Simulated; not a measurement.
# Band edges and screening of 1T-MCl₂ layers

How do lattice constant, gap, band edges against the vacuum and out-of-plane screening change with the metal?

Set-up. Plane waves with PAW datasets (the program's set soft_2), PBE with D3(BJ) or D4 dispersion as listed, spin-polarised where a moment is listed. Cell and atoms are relaxed, then single points with 18 Å of vacuum and a dipole correction give the bands along the symmetry path and the vacuum levels; the slope of the dipole p over the fields up to 0.1 V/Å along the normal (atoms held, so electronic screening alone; stronger fields, where run, are left out of the fit) is quoted as p/(ε₀AE), the thickness of a perfect conductor with the same dipole.

Results:

```
   layer  upper / lower face  dispersion  moment (μB a cell)  a (Å)  gap (eV)  ionisation energy (eV)  affinity (eV)  work function (eV)  vacuum step (eV)  outer atoms apart (Å)  equivalent conductor (Å)
1T-NiCl2             Cl / Cl          D3                 2.0   3.45      1.17                    6.55           5.38                   -              0.00                   2.63                      4.09
1T-ZnCl2             Cl / Cl          D3                   -   3.56      4.56                    7.81           3.25                   -              0.00                   2.75                      4.01
1T-MnCl2             Cl / Cl          D3                 5.0   3.66      1.70                    6.27           4.57                   -              0.00                   2.80                      4.01
1T-CdCl2             Cl / Cl          D3                   -   3.85      3.97                    7.99           4.02                   -              0.00                   2.91                      4.00
1T-GeCl2             Cl / Cl          D3                   -   3.89      2.71                    7.02           4.30                   -              0.00                   2.99                      4.26
1T-CaCl2             Cl / Cl          D3                   -   4.07      5.79                    8.22           2.42                   -              0.00                   2.84                      3.63
1T-SnCl2             Cl / Cl          D3                   -   4.23      2.42                    6.75           4.34                   -              0.00                   3.04                      4.13
1T-PbCl2             Cl / Cl          D3                   -   4.33      3.11                    7.35           4.23                   -              0.00                   3.04                      4.03
1T-SrCl2             Cl / Cl          D3                   -   4.40      5.86                    8.01           2.15                   -              0.00                   2.83                      3.47
```

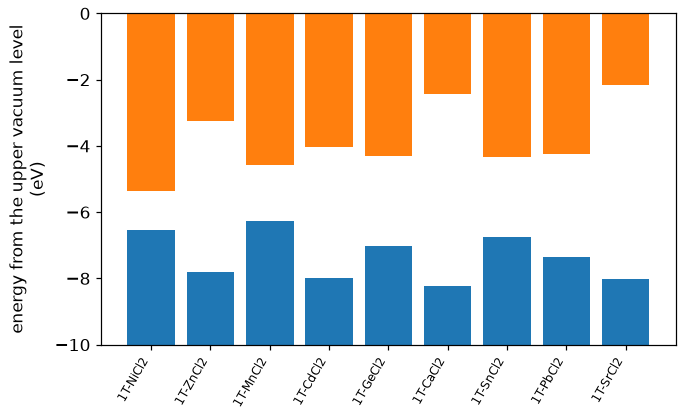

Valence bands (blue) and conduction bands (orange) against the vacuum level above the layer.

**Reading.** The rows are sorted by lattice constant, from 3.45 Å (1T-NiCl2) to 4.40 Å (1T-SrCl2). All of the 9 layers have a gap over 0.05 eV, from 1.17 eV (1T-NiCl2) to 5.86 eV (1T-SrCl2). The equivalent conductor thickness less the distance between the outer atoms runs from +0.6 to +1.5 Å. The gap shows no steady trend with the lattice constant. Ionisation energies run from 6.27 eV (1T-MnCl2) to 8.22 eV (1T-CaCl2). 1T-NiCl2 and 1T-MnCl2 keep a moment.

Caveats: PBE gaps usually lie under quasiparticle gaps, and spin-orbit coupling and excitons are left out. The layers are built from prototypes, and no phonons were run to test their stability; OH-capped layers and open-shell layers run without spin are not listed. In the rows with elements from Sb on, spin-orbit coupling can change gaps by tenths of an eV. Spin-polarised layers come from one ferromagnetic start in the smallest cell, without a Hubbard term, so a missing gap can be the functional's fault. The table is a selection: not every member that was run is listed.

Wall times in the study that this comes from, which may hold more runs than are used here (3 atoms, cutoff 420 eV):

| run | level | formula | k-mesh | hardware | runs | wall time |
| --- | --- | --- | --- | --- | --- | --- |
| cell relaxation | PBE-D3(BJ), spin-polarised | NiCl2 | 12×12×1 | 2 threads of Arm Neoverse V1, shared host | 1 | 73 s |
| SCF, bands and DOS | PBE-D3(BJ), spin-polarised | NiCl2 | 18×18×1 | 2 threads of Arm Neoverse V1, shared host | 1 | 40 s |
| SCF and bands | PBE-D3(BJ), spin-polarised | NiCl2 | 18×18×1 | 2 threads of Arm Neoverse V1, shared host | 2 | 40 to 42 s each |
| cell relaxation | PBE-D3(BJ) | ZnCl2; CdCl2; CaCl2 | 12×12×1 | 2 threads of Arm Neoverse V1, shared host | 3 | 26 to 45 s each |
| SCF, bands and DOS | PBE-D3(BJ) | ZnCl2; CdCl2; CaCl2 | 12×12×1 to 18×18×1 | 2 threads of Arm Neoverse V1, shared host | 5 | 14 to 20 s each |
| SCF and bands | PBE-D3(BJ) | ZnCl2; CdCl2; CaCl2 | 12×12×1 to 18×18×1 | 2 threads of Arm Neoverse V1, shared host | 10 | 11 to 14 s each |
| cell relaxation | PBE-D3(BJ), spin-polarised | MnCl2 | 12×12×1 | 2 threads of Intel Xeon Platinum 8259CL at 2.50GHz (Skylake/Cascade Lake), shared host | 1 | 86 s |
| SCF, bands and DOS | PBE-D3(BJ), spin-polarised | MnCl2 | 18×18×1 | 2 threads of Intel Xeon Platinum 8259CL at 2.50GHz (Skylake/Cascade Lake), shared host | 1 | 35 s |
| SCF and bands | PBE-D3(BJ), spin-polarised | MnCl2 | 18×18×1 | 2 threads of Intel Xeon Platinum 8259CL at 2.50GHz (Skylake/Cascade Lake), shared host | 2 | 32 s each |
| SCF and bands | PBE, spin-orbit | CdCl2 | 12×12×1 | 2 threads of Arm Neoverse V1, shared host | 2 | 65 to 66 s each |
| cell relaxation | PBE-D3(BJ) | GeCl2; PbCl2; SrCl2 | 12×12×1 | 2 threads of Arm Neoverse V2, shared host | 3 | 41 to 75 s each |
| SCF, bands and DOS | PBE-D3(BJ) | GeCl2; PbCl2; SrCl2 | 12×12×1 to 18×18×1 | 2 threads of Arm Neoverse V2, shared host | 3 | 11 to 36 s each |
| SCF and bands | PBE-D3(BJ) | GeCl2; PbCl2; SrCl2 | 12×12×1 to 18×18×1 | 2 threads of Arm Neoverse V2, shared host | 5 | 12 to 25 s each |
| cell relaxation | PBE-D3(BJ) | SnCl2 | 12×12×1 | 2 threads of Intel Xeon Platinum 8488C (Sapphire Rapids), shared host | 1 | 61 s |
| SCF, bands and DOS | PBE-D3(BJ) | SnCl2 | 18×18×1 | 2 threads of Intel Xeon Platinum 8488C (Sapphire Rapids), shared host | 1 | 13 s |
| SCF and bands | PBE-D3(BJ) | SnCl2 | 18×18×1 | 2 threads of Intel Xeon Platinum 8488C (Sapphire Rapids), shared host | 2 | 13 s each |
| SCF and bands | PBE-D3(BJ) | SrCl2 | 12×12×1 | 2 threads of Arm Neoverse V2, overloaded host | 3 | 27 to 31 s each |
| SCF, bands and DOS | PBE-D3(BJ) | SrCl2 | 12×12×1 | 2 threads of Arm Neoverse V2, overloaded host | 1 | 41 s |
| relaxation of atoms | PBE-D3(BJ) | SrCl2 | 12×12×1 | 2 threads of Arm Neoverse V2, shared host | 2 | 30 s each |

[Logs are printed without paths, hosts, clocks, repeated set-up lines and the standing remarks that a program may print on its own settings, such as how far it seeks lower states.]
